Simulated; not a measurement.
# Simulated STM of Au(110)-(2x1)-C, longbridge site, part 2 of 3

What would an STM show on Au(110)-(2x1)-C, longbridge site at several biases?

Plane-wave DFT, PBE-D3(BJ), built-in PAW (the session's first sound run).

So far, work function, upper face (eV): step 2 (relaxation) 5.31.

### 3. Band densities for the images

This step: plane-wave DFT, PBE-D3(BJ), built-in PAW; Tersoff-Hamann images.

In the Tersoff-Hamann model the current follows the density of the states between the Fermi level and the bias, at the tip's place. That density is a faint tail, so the mesh is dense, empty bands are added and converged tightly, and narrow windows give the spectrum.

input.yaml

```yaml
crystal:
  lattice:
    - [4.08, 0.0, 0.0]
    - [0.0, 5.7699913345, 0.0]
    - [0.0, 0.0, 23.4859354664]
  atoms:
    - { symbol: Au, position: [0.0, 0.0, 0.3619187327] }
    - { symbol: Au, position: [0.0, 0.5, 0.3619187327] }
    - { symbol: Au, position: [0.5, 0.25, 0.4233383783] }
    - { symbol: Au, position: [0.5, 0.75, 0.4233383783] }
    - { symbol: Au, position: [0.0, 0.0, 0.4887198108] }
    - { symbol: Au, position: [0.0, 0.5, 0.4857541305] }
    - { symbol: Au, position: [0.5, 0.2506524599, 0.5528995595] }
    - { symbol: Au, position: [0.5, 0.7493475401, 0.5528995595] }
    - { symbol: Au, position: [0.0, 0.0, 0.6287776579] }
    - { symbol: Au, position: [0.0, 0.5, 0.6098604982] }
    - { symbol: C, position: [0.5, 0.0, 0.6233919137] }
kpoints:
  mp_grid: { grid: [14, 10, 1] }
hamiltonian:
  xc: pbe
  dispersion: d3bj
scf:
  occupations: { method: fermi_dirac, width: 0.05 }
  convergence: { dr2_threshold: 1.0e-09 }
  n_extra_bands: 23
efield:
  axis: 3
  dipole_correction: true
  ramp_position: 0.97
  ramp_width: 0.06
output:
  band_densities:
    - { e_range: [-0.05, 0] }
    - { e_range: [-0.4, 0] }
    - { e_range: [-1.2, 0] }
    - { e_range: [0, 0.05] }
    - { e_range: [0, 0.4] }
    - { e_range: [0, 1.2] }
    - { e_range: [-2.0, -1.8] }
    - { e_range: [-1.8, -1.6] }
    - { e_range: [-1.6, -1.4] }
    - { e_range: [-1.4, -1.2] }
    - { e_range: [-1.2, -1.0] }
    - { e_range: [-1.0, -0.8] }
    - { e_range: [-0.8, -0.6] }
    - { e_range: [-0.6, -0.4] }
    - { e_range: [-0.4, -0.2] }
    - { e_range: [-0.2, 0.0] }
    - { e_range: [0.0, 0.2] }
    - { e_range: [0.2, 0.4] }
    - { e_range: [0.4, 0.6] }
    - { e_range: [0.6, 0.8] }
    - { e_range: [0.8, 1.0] }
    - { e_range: [1.0, 1.2] }
    - { e_range: [1.2, 1.4] }
    - { e_range: [1.4, 1.6] }
    - { e_range: [1.6, 1.8] }
    - { e_range: [1.8, 2.0] }
  band_residual_tolerance: 0.0001
  dos: { projected: true, e_range: [-5, 4] }
  write_potential: true
  write_density: true
  volumetric_format: npy
```

Launch:

```console
dft run input.yaml --threads 4 --pin off --max-ram 6144MiB --backend cpu --events-out ev --progress --plain --runs-dir out
```

Numbers of over 12 decimals in the logs are rounded to 6 here.

The log of the run:

```text
[...]
Crystal: 11 atoms, lattice volume = 552.896 Å³
Basis set: ecut = 420 eV, 10841 PW (Γ)
Bands: 120, of which v1, the nominal top of the filled ones, is band 97 counted from 1 (96 counted from 0)
Symmetry: 4 space group operations
[...]
k-points: 48 of 140
[...]
SCF iter   1: F=—  HF=-131743.102878 eV  |F-HF|=—  |Δ(HF+E_count)|=         —  Δρ=2.80e-3  dr2=2.61e-1  ethr=1.77e-3  p=-0.034 e·Å  D=-1.10e-2 V/Å  ΔV_dip=0.26 eV  dr2_dipole=9.84e-4  V_vac-E_F(+/−)=4.96/4.71 eV  ⟨swp⟩=7.3  Hψ=23813  notcnv=0  defer=324
[...]
SCF iter  10: F=-131743.104654 eV  HF=-131743.104654 eV  |F-HF|=1.08e-9  |Δ(HF+E_count)|=   1.40e-8  Δρ=1.96e-7  dr2=2.60e-10  ethr=1.00e-12  p=-0.038 e·Å  D=-1.23e-2 V/Å  ΔV_dip=0.29 eV  dr2_dipole=4.93e-12  V_vac-E_F(+/−)=5.35/5.06 eV  ⟨swp⟩=22.6  Hψ=28365  notcnv=0
SCF 1 converged in 10 iterations: F = -131743.104654 eV  dr2 = 2.60e-10
[...]
WARN: The output density's exchange-correlation potential varies sharply where the density is thin. Do not read a vacuum level from v_tot or v_xc, or from such a field of the output density. On a cell that repeats whose density bears no net charge and no dipole along the vacuum's axis use v_es (v_loc + v_h of the components); under efield.dipole_correction with no amplitude use v_es + v_field, which holds any externa [...]
SCF converged after 10 iterations
Free energy (F): -131743.104654 eV
[...]
Internal energy: -131743.072959 eV  (E = F + TS)
E sigma→0 (E₀):  -131743.088806 eV
Entropy (-TS):   -0.031694 eV (-2.881 meV/atom)
Fermi energy:    2.919127 eV
Dipole field:    D = -0.012283 V/Å  (p = -0.037531 e·Å, saw-weighted, corrected)
Work function:   Φ+ = 5.3476 eV   Φ− = 5.0591 eV
[...]
--- Band table (eV; the first three rows and the last of 48) ---
  k-point 0: bands = [... 93 lower, 1.8733, 1.8784, 1.9714, 2.4847, 3.0446, 3.4267, 4.1275, 4.2516, ... 19 higher]
  k-point 1: bands = [... 93 lower, 1.5687, 1.9128, 1.9904, 2.3716, 2.7420, 3.6226, 4.1829, 4.5035, ... 19 higher]
  k-point 2: bands = [... 93 lower, 1.2535, 1.6239, 1.9774, 2.0802, 2.6971, 3.6705, 4.3121, 5.2819, ... 19 higher]
  k-point 47: bands = [... 93 lower, 1.6790, 1.9166, 2.0961, 2.5439, 2.5674, 3.5219, 3.7824, 4.1600, ... 19 higher]
--- Band densities, each state counted as filled ---
  window                                       electrons  max residual (eV)  cut levels
  e_range: [-0.05, 0]                           0.285714             3.5e-6           0
  e_range: [-0.4, 0]                            1.542857             3.5e-6           0
  e_range: [-1.2, 0]                            5.071429             3.5e-6           0
  e_range: [0, 0.05]                            0.085714             3.5e-6           0
  e_range: [0, 0.4]                             1.514286             3.0e-5           0
  e_range: [0, 1.2]                             4.242857             3.3e-5           0
  e_range: [-2, -1.8]                           4.814286             2.0e-6           0
  e_range: [-1.8, -1.6]                         2.828571             1.9e-6           0
  e_range: [-1.6, -1.4]                         0.900000             1.7e-6           0
  e_range: [-1.4, -1.2]                         0.728571             1.5e-6           0
  e_range: [-1.2, -1]                           0.914286             1.8e-6           0
  e_range: [-1, -0.8]                           1.028571             2.4e-6           0
  e_range: [-0.8, -0.6]                         0.800000             1.4e-6           0
  e_range: [-0.6, -0.4]                         0.785714             1.5e-6           0
  e_range: [-0.4, -0.2]                         0.685714             1.2e-6           0
  e_range: [-0.2, 0]                            0.857143             3.5e-6           0
  e_range: [0, 0.2]                             0.785714             3.0e-5           0
  e_range: [0.2, 0.4]                           0.728571             2.6e-5           0
  e_range: [0.4, 0.6]                           0.600000             2.6e-5           0
  e_range: [0.6, 0.8]                           0.714286             3.3e-5           0
  e_range: [0.8, 1]                             0.614286             2.1e-5           0
  e_range: [1, 1.2]                             0.800000             1.9e-5           0
  e_range: [1.2, 1.4]                           1.200000             2.8e-5           0
  e_range: [1.4, 1.6]                           0.685714             2.1e-5           0
  e_range: [1.6, 1.8]                           0.800000             2.3e-5           0
  e_range: [1.8, 2]                             1.000000             2.2e-5           0
```

The job ended after 2.5 min (4 threads of Arm Neoverse V1, shared host; peak memory 3.6 GiB; 9.8 min of CPU time).

The column dr2 measures how far the density is from self-consistency, as an energy; F and HF (Harris–Foulkes) agree once it is small.

Numbers from this step:

```yaml
energy_at_zero_smearing: -131743.0888 eV
work_function_upper_face: 5.348 eV
work_function_lower_face: 5.059 eV
dipole_along_the_normal: -0.03753 e·Å
decay_constant_at_minus_0p05_v: 1.385 Å⁻¹
decay_constant_at_minus_0p4_v: 1.272 Å⁻¹
decay_constant_at_minus_1p2_v: 1.317 Å⁻¹
decay_constant_at_plus_0p05_v: 1.341 Å⁻¹
decay_constant_at_plus_0p4_v: 1.281 Å⁻¹
decay_constant_at_plus_1p2_v: 1.216 Å⁻¹
step_between_the_vacuum_levels: 0.2885 eV
```

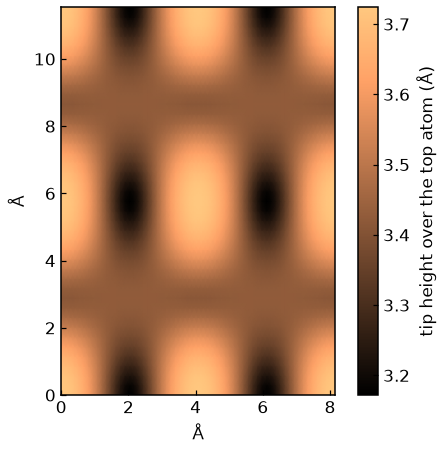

Tip height over the top atom over a1 and a2. Constant current at the density 3.648e-07 e/Å^3, sample bias +0.05 V. The cell is repeated, with its origin at the lower left corner.

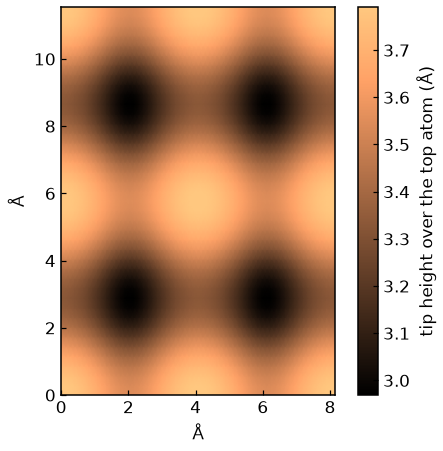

Tip height over the top atom over a1 and a2. Constant current at the density 9.118e-06 e/Å^3, sample bias +0.4 V. The cell is repeated, with its origin at the lower left corner.

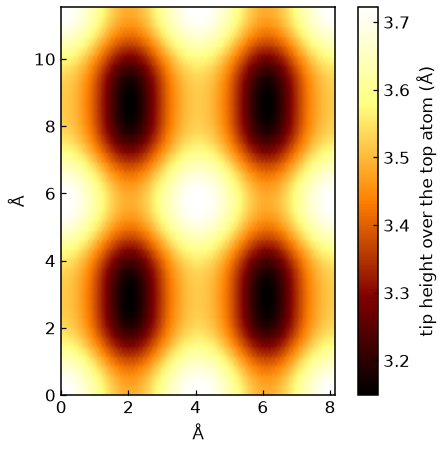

Tip height over the top atom over a1 and a2. Constant current at the density 2.736e-05 e/Å^3, sample bias +1.2 V. The cell is repeated, with its origin at the lower left corner.

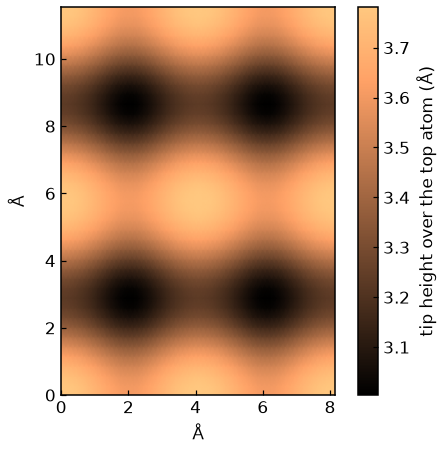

Tip height over the top atom over a1 and a2. Constant current at the density 1.202e-05 e/Å^3, sample bias -0.4 V. The cell is repeated, with its origin at the lower left corner.

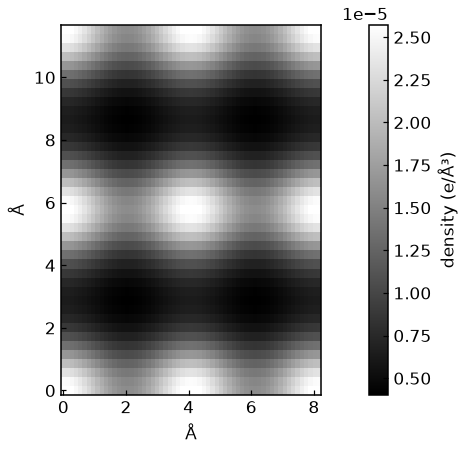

Density over a1 and a2. Constant height 3.5 Å over the top atom, sample bias -0.4 V. The cell is repeated, with its origin at the lower left corner.

The local density of states 4 A over the top atom by energy, zero at the Fermi level; values in e/(Å³ eV):

```csv
energy (eV),mean over the cell,over C (atom 11),over Au (atom 9)
-1.90,2.5e-6,2.6e-6,5.0e-6
-1.70,6.0e-6,7.4e-6,1.1e-5
-1.50,4.5e-6,2.7e-6,8.8e-6
-1.30,3.1e-6,1.9e-6,6.3e-6
-1.10,4.9e-6,3.9e-6,1.1e-5
-0.90,7.2e-6,1.0e-5,1.6e-5
-0.70,7.3e-6,8.5e-6,1.7e-5
-0.50,8.3e-6,1.0e-5,1.9e-5
-0.30,7.0e-6,1.0e-5,1.4e-5
-0.10,9.9e-6,1.2e-5,2.0e-5
-0.03,3.9e-6,3.2e-6,9.3e-6
0.03,1.9e-6,9.8e-7,3.4e-6
0.10,9.0e-6,1.1e-5,2.0e-5
0.30,3.7e-6,2.9e-6,6.9e-6
0.50,6.0e-6,8.1e-6,1.1e-5
0.70,5.1e-6,2.8e-6,8.0e-6
0.90,8.5e-6,8.4e-6,1.2e-5
1.10,8.2e-6,5.3e-6,9.4e-6
1.30,1.4e-5,5.2e-6,1.2e-5
1.50,1.2e-5,4.2e-6,4.9e-6
1.70,2.7e-5,5.4e-6,1.2e-5
1.90,2.4e-5,1.7e-5,2.1e-5
```

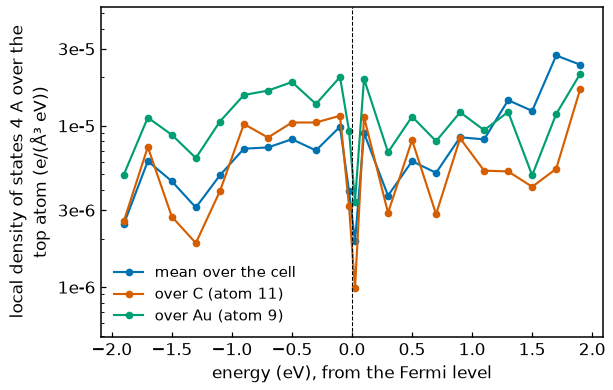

Local density of states 4 A over the top atom, plotted against energy.

States from -0.4 to 0 eV. Table of planar mean of the window's density by height over the top atom:

```
height over the top atom (Å)  planar mean of the window's density (e/Å³)
                        1.50                                     0.00141
                        1.75                                      8.1e-4
                        2.00                                      4.6e-4
                        2.25                                      2.6e-4
                        2.50                                      1.4e-4
                        2.75                                      7.7e-5
                        3.00                                      4.2e-5
                        3.25                                      2.2e-5
                        3.50                                      1.2e-5
                        3.75                                      6.4e-6
                        4.00                                      3.4e-6
                        4.25                                      1.8e-6
                        4.50                                      9.4e-7
                        4.75                                      4.9e-7
                        5.00                                      2.6e-7
                        5.25                                      1.4e-7
                        5.50                                      7.2e-8
                        5.75                                      3.8e-8
                        6.00                                      2.0e-8
                        6.25                                      1.0e-8
                        6.50                                      5.4e-9
                        6.75                                      2.8e-9
                        7.00                                      1.5e-9
```

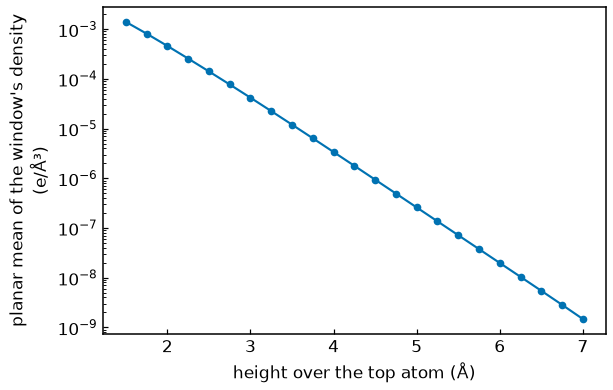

Planar mean of the window's density against height over the top atom.

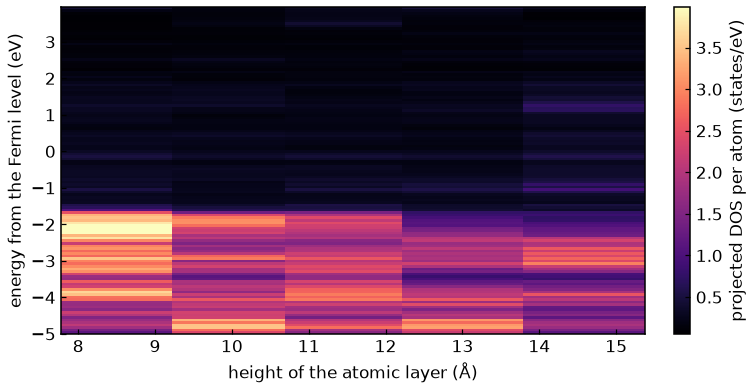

Projected DOS per atom over height of the atomic layer and energy from the Fermi level. Layers: Au2 Au2 Au2 Au2 Au2C from below.

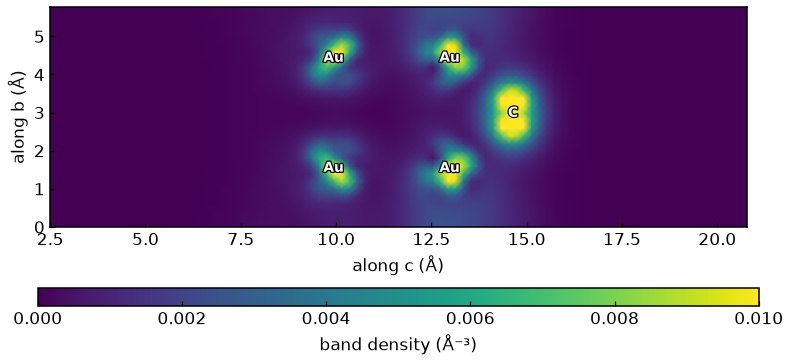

Band density in the cb plane at fractional x = 0.500, with atoms of Au and C within 0.2 Å of it. The map starts off the cell's origin, so that atoms lie inside it. The far vacuum is left out of the map.

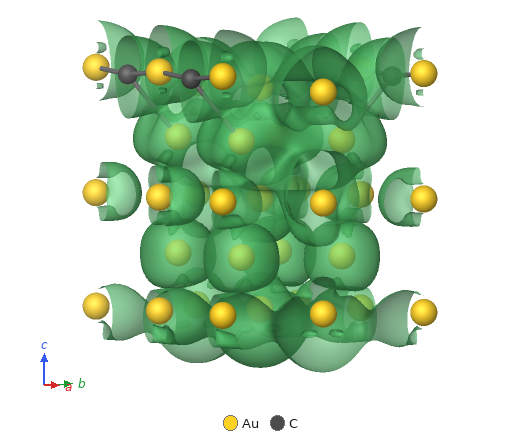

Surface of band density = 0.0011 Å⁻³, which holds about 70 % of the integral of its size. 2×1×1 cells are drawn.

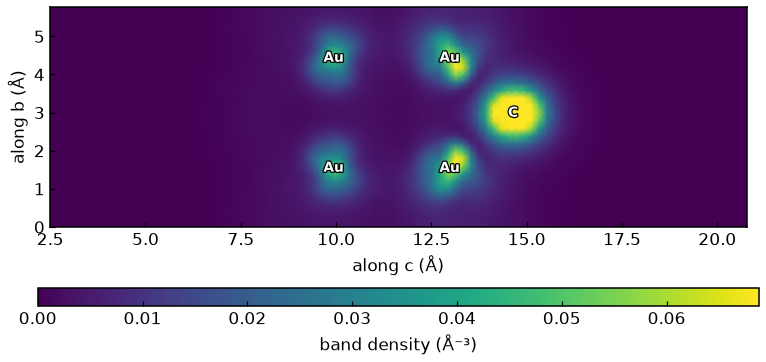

Band density in the cb plane at fractional x = 0.500, with atoms of Au and C within 0.2 Å of it. The map starts off the cell's origin, so that atoms lie inside it. The far vacuum is left out of the map.

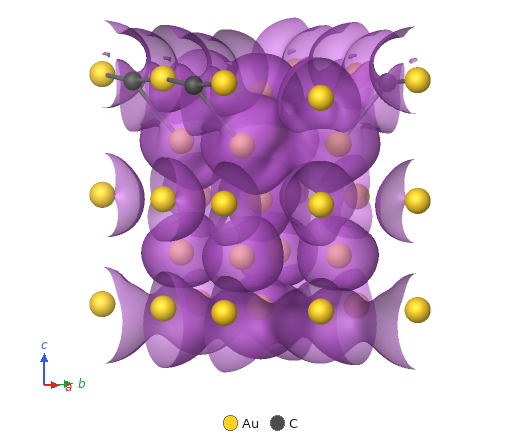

Surface of band density = 0.0054 Å⁻³, which holds about 70 % of the integral of its size. 2×1×1 cells are drawn.

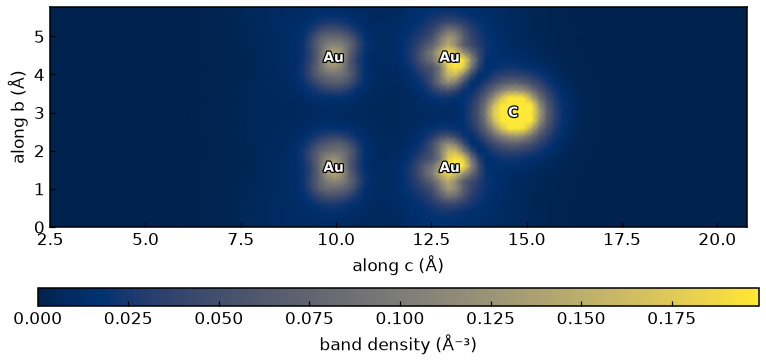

Band density in the cb plane at fractional x = 0.500, with atoms of Au and C within 0.2 Å of it. The map starts off the cell's origin, so that atoms lie inside it. The far vacuum is left out of the map.

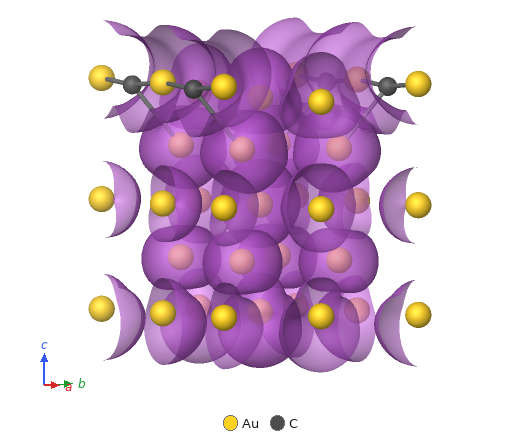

Surface of band density = 0.018 Å⁻³, which holds about 70 % of the integral of its size. 2×1×1 cells are drawn.

By hand: a state at energy E under a flat barrier decays with κ = 0.512 √(barrier in eV) Å⁻¹. For the window at +0.05 V the mean barrier is 5.35 − (+0.03) = 5.32 eV, so κ = 1.18 Å⁻¹ for states at the zone centre; the fit gives 1.34 Å⁻¹. It is larger, as for states with momentum along the surface, which decay faster.

Over the biases and setpoints the corrugation runs from 0.56 to 0.83 Å.

### 4. The same run with other settings

A run with a changed input: it repeats the earlier run that gave the images with kpoints.mp_grid.grid from [14, 10, 1] to [4, 3, 1]; its output block differs too.

input.yaml, the sections that differ from step 3:

```yaml
kpoints:
  mp_grid: { grid: [4, 3, 1] }
output:
  band_densities: [{ e_range: [-0.4, 0] }, { e_range: [0, 0.4] }]
  write_potential: true
  write_density: true
  volumetric_format: npy
# crystal, hamiltonian, scf, efield: as in step 3
```

The log of the run:

```text
[...]
Crystal: 11 atoms, lattice volume = 552.896 Å³
Basis set: ecut = 420 eV, 10841 PW (Γ)
Bands: 120, of which v1, the nominal top of the filled ones, is band 97 counted from 1 (96 counted from 0)
Symmetry: 4 space group operations
[...]
k-points: 6 of 12
[...]
SCF iter   1: F=—  HF=-131743.017407 eV  |F-HF|=—  |Δ(HF+E_count)|=         —  Δρ=3.86e-3  dr2=5.92e-1  ethr=1.77e-3  p=-0.034 e·Å  D=-1.10e-2 V/Å  ΔV_dip=0.26 eV  dr2_dipole=5.58e-2  V_vac-E_F(+/−)=5.02/4.77 eV  ⟨swp⟩=7.5  Hψ=2948  notcnv=0  defer=45
[...]
SCF iter  13: F=-131742.989701 eV  HF=-131742.989701 eV  |F-HF|=2.62e-10  |Δ(HF+E_count)|=  9.60e-10  Δρ=1.51e-7  dr2=4.46e-10  ethr=1.00e-12  p=-0.042 e·Å  D=-1.39e-2 V/Å  ΔV_dip=0.33 eV  dr2_dipole=1.03e-10  V_vac-E_F(+/−)=5.46/5.14 eV  ⟨swp⟩=18.3  Hψ=2876  notcnv=0
SCF 1 converged in 13 iterations: F = -131742.989701 eV  dr2 = 4.46e-10
[...]
SCF converged after 13 iterations
Free energy (F): -131742.989701 eV
[...]
Internal energy: -131742.935059 eV  (E = F + TS)
E sigma→0 (E₀):  -131742.962380 eV
Entropy (-TS):   -0.054642 eV (-4.967 meV/atom)
Fermi energy:    2.842091 eV
Dipole field:    D = -0.013864 V/Å  (p = -0.042361 e·Å, saw-weighted, corrected)
Work function:   Φ+ = 5.4633 eV   Φ− = 5.1377 eV
[...]
--- Band table (eV; the first three rows and the last of 6) ---
  k-point 0: bands = [... 93 lower, 1.9327, 1.9441, 1.9811, 2.4858, 2.9556, 3.3224, 4.1163, 4.1715, ... 19 higher]
  k-point 1: bands = [... 93 lower, 1.1957, 1.2211, 1.9248, 2.1166, 2.6578, 3.9607, 4.4930, 5.5074, ... 19 higher]
  k-point 2: bands = [... 93 lower, 1.3873, 2.5544, 2.5630, 2.7906, 3.1066, 3.5347, 4.1299, 4.7134, ... 19 higher]
  k-point 5: bands = [... 93 lower, 1.5008, 1.9334, 2.0814, 2.6919, 2.8472, 3.4276, 3.5875, 4.4560, ... 19 higher]
--- Band densities, each state counted as filled ---
  window                                       electrons  max residual (eV)  cut levels
  e_range: [-0.4, 0]                            2.666667             2.2e-6           0
  e_range: [0, 0.4]                             1.000000             8.4e-6           0
```

Run time: 18 s. Hardware: 4 threads; peak memory 1.6 GiB; 70 s of CPU time.

```csv
quantity,this run,earlier run,difference
"work function, upper face (eV)",5.463,5.348,0.12
"work function, lower face (eV)",5.138,5.059,0.079
dipole along the normal (e·Å),-0.04236,-0.03753,-0.0048
decay constant at -0.4 V (Å⁻¹),1.293,1.272,0.021
"corrugation at -0.4 V, setpoint from 3.5 Å (Å)",0.9302,0.7831,0.15
decay constant at +0.4 V (Å⁻¹),1.275,1.281,-0.0060
"corrugation at +0.4 V, setpoint from 3.5 Å (Å)",0.8023,0.8314,-0.029
```

What moves beyond 0.01 in its unit (for the dipole 0.5 % and 5e-5 e·Å, for corrugations under 0.1 Å a tenth of their size): dipole along the normal (-0.00483 e·Å), corrugation at -0.4 V, setpoint from 3.5 Å (+0.147 Å), work function, upper face (+0.116 eV), work function, lower face (+0.0786 eV) and corrugation at +0.4 V, setpoint from 3.5 Å (-0.0291 Å), among others.

The change shows in the results, which are not taken further.

(Continued in part 3 of 3.)

[Logs are printed without paths, hosts, clocks, repeated set-up lines and the standing remarks that a program may print on its own settings, such as how far it seeks lower states.]

[Hosts, paths, dates, database ids (printed as entryN), source tags and the programs' standing remarks are cut or masked in the printed files.]
